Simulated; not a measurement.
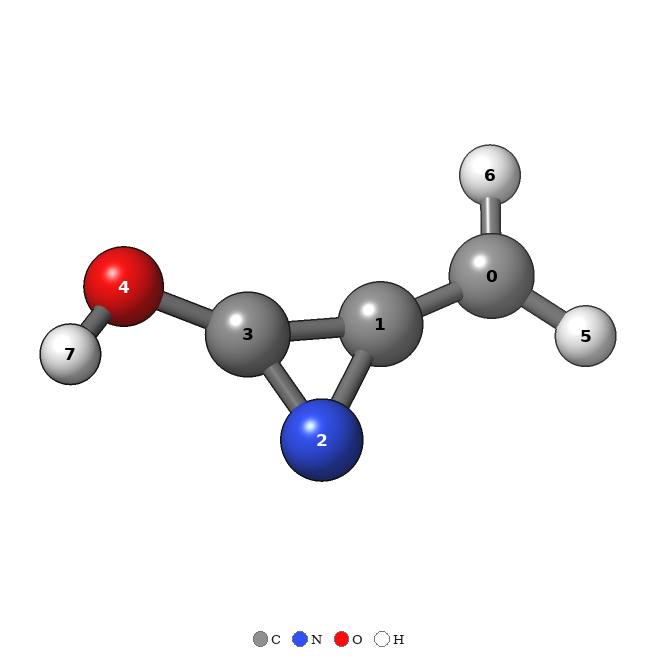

The picture shows the input geometry. Atoms are numbered from 0, in the order of the input.

Input file:

```yaml
crystal:
  periodic: [false, false, false]
  atoms:
    - {symbol: C, position_ang: [0.040072, 1.671160, 0.044300]}
    - {symbol: C, position_ang: [0.206568, 0.365362, 0.028048]}
    - {symbol: N, position_ang: [1.178438, -0.717622, 0.119343]}
    - {symbol: C, position_ang: [-0.056023, -0.985386, -0.043351]}
    - {symbol: O, position_ang: [-0.865087, -1.999310, -0.173731]}
    - {symbol: H, position_ang: [0.886100, 2.333595, 0.169542]}
    - {symbol: H, position_ang: [-0.948428, 2.094287, -0.067906]}
    - {symbol: H, position_ang: [-0.349437, -2.819183, -0.132144]}
basis:
  gaussian: {orbitals: def2-SVP}
hamiltonian: {xc: {name: revPBE}, dispersion: d4}
md: {timestep: 2 fs, n_steps: 20, ensemble: nvt_nose_hoover, temperature: 500, initial_velocities: maxwell_boltzmann, seed: 879}
```

Command:

```sh
dft run in.yaml --threads 2 --pin off --events-out ev --progress --plain --max-ram 4352MiB
```

Output (its end):

```
mean field -6687.02301428 eV, -245.7435631476 hartree, gradient 2.1e-5 eV, S^2 0.000000; 1 other end points of the search recorded, 0 dependent functions left out
the calculation of the forces begins
reference -6687.02304752 eV, -245.7435643695 hartree; 18, 18 occupied and 67, 67 virtual orbitals, 963 factors
md step    20: t =    40.00 fs  T =   280.6 K  F+E_penalty+E_count = -6687.50496151 eV  E_kin = 0.217602 eV  conserved = -6687.30255213 eV  (51 SCF iters, 7 dispersion substeps)
Total energy: -6687.50499476 eV, -245.7612756038 hartree
Atom 0 at    -0.007021     1.638828     0.062095 Å, force     0.425671     0.889290    -0.110726 eV/Å
Atom 1 at     0.270938     0.362298    -0.002680 Å, force    -0.431164     0.282313     0.204079 eV/Å
Atom 2 at     1.224430    -0.712971     0.120722 Å, force     0.113499    -0.883690     0.213639 eV/Å
Atom 3 at    -0.051783    -0.957270    -0.031650 Å, force    -0.493810    -2.665978    -0.516289 eV/Å
Atom 4 at    -0.914178    -1.985054    -0.168097 Å, force     2.177282    -0.882010     0.118742 eV/Å
Atom 5 at     0.797756     2.326023     0.257425 Å, force     0.396064     0.848353     0.014584 eV/Å
Atom 6 at    -0.999264     1.928574    -0.216710 Å, force    -0.912940     0.620424     0.031910 eV/Å
Atom 7 at    -0.326570    -2.850050    -0.165130 Å, force    -1.274602     1.791297     0.044062 eV/Å
Dipole moment:    -0.210216    -0.449279    -0.067483 e Å
```

Self-consistency was reached.

The run behind this (8 atoms in its input) took 40 s of wall time on 2 threads of Arm Neoverse N1. The host was shared, so the time is rough. The program was a development build.
